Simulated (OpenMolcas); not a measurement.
# A workflow on GeH3F (fluorogermane)

Aim: the energy (HF/ANO-RCC-MB), then a single-point energy (CASSCF(8,8)/ANO-RCC-VTZP) of GeH3F (fluorogermane). 

The results are computed with OpenMolcas 26.06.

### 1 The structure to begin with

GeH3F: 5 atoms, total charge 0, spin state singlet. SMILES: `[F][GeH3]`. Geometry: relaxed at PBE0-D4/def2-TZVP.

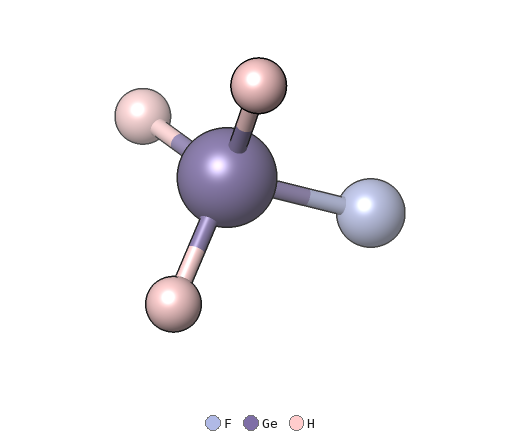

Viewed from a chosen angle; fluorine light blue, germanium purple, hydrogen pink.

### 2 A single-point energy at HF/ANO-RCC-MB (DKH2) (run 1)

step1.input reads:

```
* FGeH3 Hartree-Fock
&GATEWAY
COORD
5
angstrom
F       -1.046500       0.474300       1.162200
Ge       0.068200      -0.041600      -0.072800
H        1.331000      -0.512000       0.658600
H       -0.627800      -1.178000      -0.831200
H        0.325100       1.183600      -0.958100
BASIS = ANO-RCC-MB
GROUP = NoSym
&SEWARD
&SCF
PRORBITALS = 1 1
```

Launch:

```console
$ export MOLCAS_MEM=1860
$ pymolcas step1.input > step1.log
```

Standard output:

```text
--- Start Module: gateway ---

                                              &GATEWAY

                       available to each process: 1.9 GB of memory, 1 thread

++    Symmetry information:
      ---------------------

                    Character Table for C1

                             E
                    a        1  x, y, xy, Rz, z, xz, Ry, yz, Rx, I
--

++    Basis set information:
      ----------------------

      Basis set label: F.ANO-RCC...2S1P.

      Electronic valence basis set:
      ------------------
      Associated Effective Charge   9.000000 au
      Associated Actual Charge      9.000000 au
      Nuclear Model: Point charge

      Shell  nPrim  nBasis  Cartesian Spherical Contaminant
         s      14       2        X
         p       9       1        X

      Basis set label: GE.ANO-RCC...4S3P1D.

      Electronic valence basis set:
      ------------------
      Associated Effective Charge  32.000000 au
      Associated Actual Charge     32.000000 au
      Nuclear Model: Point charge

      Shell  nPrim  nBasis  Cartesian Spherical Contaminant
         s      20       4        X
         p      17       3        X
         d      11       1                 X

      Basis set label: H.ANO-RCC...1S.

      Electronic valence basis set:
      ------------------
      Associated Effective Charge   1.000000 au
      Associated Actual Charge      1.000000 au
      Nuclear Model: Point charge

      Shell  nPrim  nBasis  Cartesian Spherical Contaminant
         s       8       1        X
--

++    Molecular structure info:
      -------------------------

                    ************************************************
                    **** Cartesian Coordinates / bohr, angstrom ****
                    ************************************************

     Center  Label                x              y              z                     x              y              z
        1      F1              -1.977598       0.896297       2.196240             -1.046500       0.474300       1.162200
        2      GE2              0.128879      -0.078613      -0.137572              0.068200      -0.041600      -0.072800
        3      H3               2.515225      -0.967540       1.244574              1.331000      -0.512000       0.658600
        4      H4              -1.186370      -2.226097      -1.570740             -0.627800      -1.178000      -0.831200
        5      H5               0.614350       2.236680      -1.810547              0.325100       1.183600      -0.958100

                    ***************************************
                    *    InterNuclear Distances / bohr    *
                    ***************************************

               1 F1            2 GE2           3 H3            4 H4            5 H5
    1 F1       0.000000
    2 GE2      3.291561        0.000000
    3 H3       4.956311        2.897441        0.000000
    4 H4       4.956362        2.897506        4.817859        0.000000
    5 H5       4.956729        2.897431        4.818102        4.818348        0.000000

                    *******************************************
                    *    InterNuclear Distances / angstrom    *
                    *******************************************

               1 F1            2 GE2           3 H3            4 H4            5 H5
    1 F1       0.000000
    2 GE2      1.741819        0.000000
    3 H3       2.622767        1.533260        0.000000
    4 H4       2.622794        1.533294        2.549501        0.000000
    5 H5       2.622988        1.533254        2.549630        2.549760        0.000000

                    **************************************
                    *    Valence Bond Angles / degree    *
                    **************************************
                          Atom centers                 Phi
                      3 H3       2 GE2      4 H4       112.48
                      3 H3       2 GE2      5 H5       112.49
                      4 H4       2 GE2      5 H5       112.50
--

            Nuclear Potential Energy            126.69902991 au

--- Stop Module: gateway /rc=_RC_ALL_IS_WELL_ ---

--- Start Module: seward ---

                                              &SEWARD

                       available to each process: 1.9 GB of memory, 1 thread

               SEWARD will generate:
                  Multipole Moment integrals up to order  2
                  Kinetic Energy integrals
                  Nuclear Attraction integrals (point charge)
                  One-Electron Hamiltonian integrals
                  Velocity integrals
                  Relativistic Douglas-Kroll-Hess integrals:
                    - Parametrization         : EXP
                    - DKH order of Hamiltonian: 2
                    - DKH order of Properties : 0
                         - multipole moment operators
                         - electric potential operators
                         - contact operators
                  Orbital angular momentum around ( -0.2719   0.1069   0.3065 )
                  Velocity quadrupole around ( -0.2719   0.1069   0.3065 )
                  Atomic mean-field integrals
                  Two-Electron Repulsion integrals

                   Integrals are discarded if absolute value <: 1.00E-14
                   Integral cutoff threshold is set to       <: 1.00E-16

            Nuclear Potential Energy            126.69902991 au

      Basis set specifications :
      Symmetry species         a
      Basis functions           26

--- Stop Module: seward /rc=_RC_ALL_IS_WELL_ ---
--- Module seward spent 1 second ---

--- Start Module: scf ---

                                                &SCF

                       available to each process: 1.9 GB of memory, 1 thread

++    Input section:
      --------------

      Header of the integral files:

      Cartesian coordinates in angstrom:
      -----------------------------------------------------
      No.  Label        X            Y            Z
      -----------------------------------------------------
       1   F1        -1.04650000   0.47430000   1.16220000
       2   GE2        0.06820000  -0.04160000  -0.07280000
       3   H3         1.33100000  -0.51200000   0.65860000
       4   H4        -0.62780000  -1.17800000  -0.83120000
       5   H5         0.32510000   1.18360000  -0.95810000
      -----------------------------------------------------
      Nuclear repulsion energy =  126.69902991
--

++    Orbital specifications:
      -----------------------

      Symmetry species               1
                                     a
      Frozen orbitals                0
      Occupied orbitals             22
      Secondary orbitals             4
      Deleted orbitals               0
      Total number of orbitals      26
      Number of basis functions     26
--

      Molecular charge                           0.000

++    Optimization specifications:
      ----------------------------

      SCF Algorithm: Conventional
      Minimized density differences are used
      Number of density matrices in core                 5
      Maximum number of NDDO SCF iterations            400
      Maximum number of HF SCF iterations              400
      Threshold for SCF energy change             1.00E-09
      Threshold for density matrix                1.00E-04
      Threshold for Fock matrix                   1.50E-04
      Threshold for linear dependence             1.00E-09
      Threshold at which DIIS is turned on        1.50E-01
      Maximum depth in the DIIS procedure                5
      Maximum depth in the BFGS Hessian update          30
      Threshold at which QNR/C2DIIS is turned on  7.50E-02
      Threshold for Norm(delta) (QNR/C2DIIS)      1.00E-03
      All orbitals punched on: SCFORB
--

      Input vectors read from INPORB
      Orbital file label: *Guess orbitals

++ Convergence information
                                   SCF        iterations: Energy and convergence statistics

Iter     Tot. SCF        One-elec.       Two-elec.     Energy      Max Dij or  Max Fij      DNorm      TNorm      AccCon     Time
         Energy          Energy          Energy        Change      Delta Norm                                                in Sec.

 The total and one-electron energies are shifted by a value of      2000. a.u.

   1  -198.145181851 -1310.055052342   985.210840585   0.00E+00    2.59E-01*   8.74E-02*    9.15E+00   2.49E+02   None         0.
   2  -198.218168408 -1312.788742643   987.871544329  -7.30E-02*   3.73E-02*   1.80E-02*    9.58E-01   2.50E+02   EDIIS        0.
   3  -198.220609973 -1313.122611880   988.202972001  -2.44E-03*   1.15E-02*   9.59E-03*    1.68E-01   2.50E+02   c2DIIS       0.
   4  -198.220945186 -1313.167923507   988.247948414  -3.35E-04*   2.13E-03*   1.01E-03*    3.48E-02   2.50E+02   QNRc2DIIS    0.
   5  -198.220956234 -1313.167309570   988.247323430  -1.10E-05*   1.43E-03*   4.84E-04*    3.55E-03   2.50E+02   QNRc2DIIS    0.
   6  -198.220958262 -1313.166923044   988.246934875  -2.03E-06*   3.57E-05    2.67E-05     3.20E-04   2.50E+02   QNRc2DIIS    0.
   7  -198.220958266 -1313.167488371   988.247500200  -3.30E-09*   6.49E-06    3.37E-06     2.69E-05   2.50E+02   QNRc2DIIS    0.
   8  -198.220958266 -1313.167549494   988.247561322  -8.23E-11    3.06E-07    1.88E-07     1.67E-04   2.50E+02   QNRc2DIIS    0.

       Convergence after   8 Iterations
--

 *****************************************************************************************************************************
 *                                             SCF/KS-DFT Program, Final results                                             *
 *                                                       Final Results                                                       *
 *****************************************************************************************************************************

::    Total SCF energy                              -2198.2209582657
      One-electron energy                           -3313.1675494936
      Two-electron energy                             988.2475613219
      Nuclear repulsion energy                        126.6990299060
      Kinetic energy (interpolated)                  2330.0599365769
      Virial theorem                                    0.9434182030
      Total spin, S(S+1)                                0.0000000000
      Total spin, S                                     0.0000000000
      Max non-diagonal density matrix element           0.0000002551
      Max non-diagonal Fock matrix element              0.0000000290

      All orbitals with orbital energies smaller than  E(LUMO)+0.5 are printed

++    Molecular orbitals:
      -------------------

      Title: SCF orbitals

      Molecular orbitals for symmetry species 1: a

          Orbital            1         2         3         4         5         6         7         8         9        10
          Energy         -410.9583  -53.5948  -46.6933  -46.6931  -46.6931  -26.1048   -7.5640   -5.3739   -5.3729   -5.3729
          Occ. No.          2.0000    2.0000    2.0000    2.0000    2.0000    2.0000    2.0000    2.0000    2.0000    2.0000

          Orbital           11        12        13        14        15        16        17        18        19        20
          Energy           -1.7727   -1.7643   -1.7643   -1.7614   -1.7614   -1.5033   -0.8010   -0.6077   -0.6077   -0.5670
          Occ. No.          2.0000    2.0000    2.0000    2.0000    2.0000    2.0000    2.0000    2.0000    2.0000    2.0000

          Orbital           21        22        23        24        25        26
          Energy           -0.5021   -0.5021    0.1923    0.2551    0.3431    0.3432
          Occ. No.          2.0000    2.0000    0.0000    0.0000    0.0000    0.0000

--

++    Molecular charges:
      ------------------

      Mulliken charges per centre and basis function type
      ---------------------------------------------------

                F1      GE2     H3      H4      H5
      1s       2.0001  2.0000  1.0403  1.0403  1.0403
      2s       1.9636  2.0000  0.0000  0.0000  0.0000
      2px      1.8343  2.0000  0.0000  0.0000  0.0000
      2pz      1.8028  2.0000  0.0000  0.0000  0.0000
      2py      1.9431  2.0000  0.0000  0.0000  0.0000
      3s       0.0000  1.9972  0.0000  0.0000  0.0000
      3px      0.0000  2.0000  0.0000  0.0000  0.0000
      3pz      0.0000  2.0000  0.0000  0.0000  0.0000
      3py      0.0000  2.0000  0.0000  0.0000  0.0000
      4s       0.0000  1.1860  0.0000  0.0000  0.0000
      3d2+     0.0000  1.9993  0.0000  0.0000  0.0000
      3d1+     0.0000  1.9985  0.0000  0.0000  0.0000
      3d0      0.0000  1.9999  0.0000  0.0000  0.0000
      3d1-     0.0000  1.9989  0.0000  0.0000  0.0000
      3d2-     0.0000  1.9993  0.0000  0.0000  0.0000
      4px      0.0000  0.6844  0.0000  0.0000  0.0000
      4pz      0.0000  0.6426  0.0000  0.0000  0.0000
      4py      0.0000  0.8289  0.0000  0.0000  0.0000
      Total    9.5440 31.3350  1.0403  1.0403  1.0403

      N-E     -0.5440  0.6650 -0.0403 -0.0403 -0.0403

      Total electronic charge=   44.000000

      Total            charge=   -0.000000
--

++    Static properties:
      ------------------

      LoProp Charges per center

                   F1       GE2      H3       H4       H5
      Nuclear      9.0000  32.0000   1.0000   1.0000   1.0000
      Electronic  -9.4536 -31.4140  -1.0441  -1.0441  -1.0441

      Total       -0.4536   0.5860  -0.0441  -0.0441  -0.0441
--

++    Natural Bond Order analysis
      ---------------------------
      Based on LoProp computed density
      -------------------------------------------------------------------------------------
      Atom A       Atom B       Bond Order
      -------------------------------------------------------------------------------------
      NBO located      1.000 non-bonded electrons on atom F1
      NBO located      1.006 non-bonded electrons on atom F1
      NBO located      1.008 non-bonded electrons on atom GE2
      NBO located      1.002 non-bonded electrons on atom GE2
      NBO located      1.001 non-bonded electrons on atom GE2
      NBO located      1.001 non-bonded electrons on atom GE2
      NBO located      0.998 non-bonded electrons on atom GE2
      NBO located      0.998 non-bonded electrons on atom GE2
      NBO located      0.999 non-bonded electrons on atom GE2
      NBO located      0.999 non-bonded electrons on atom GE2
      NBO located      0.999 non-bonded electrons on atom GE2
      NBO located      1.000 non-bonded electrons on atom GE2
      NBO located      1.000 non-bonded electrons on atom GE2
      NBO located      1.000 non-bonded electrons on atom GE2
      NBO located      1.000 non-bonded electrons on atom GE2
      NBO located      1.000 non-bonded electrons on atom GE2
      The remaining    7.188 electrons are to be considered as diffuse
--

++    Molecular properties:
      ---------------------

      Charge (e):
                      =   -0.0000
      Dipole Moment (debye):
      Origin of the operator (angstrom)=   -0.1439    0.0565    0.1622
                   X=  1.5379E+00               Y= -7.1137E-01               Z= -1.7042E+00           Total=  2.4033E+00
      Quadrupole Moment (debye*angstrom):
      Origin of the operator (angstrom)=   -0.1439    0.0565    0.1622
                  XX= -2.7915E+01              XY=  5.6758E-01              XZ=  1.3585E+00              YY= -2.6951E+01
                  YZ= -6.2882E-01              ZZ= -2.8194E+01
      In traceless form (debye*angstrom)
                  XX= -3.4255E-01              XY=  8.5137E-01              XZ=  2.0378E+00              YY=  1.1032E+00
                  YZ= -9.4322E-01              ZZ= -7.6066E-01
--

--- Stop Module: scf /rc=_RC_ALL_IS_WELL_ ---

.##################.
.# Happy landing! #.
.##################.

    Timing: Wall=2.75 User=2.18 System=0.56
```

Run time: 3 s. Hardware: 1 thread of Arm Neoverse V1, shared host; peak memory 0.42 GiB.

(Part 1 of 2 ends here.)
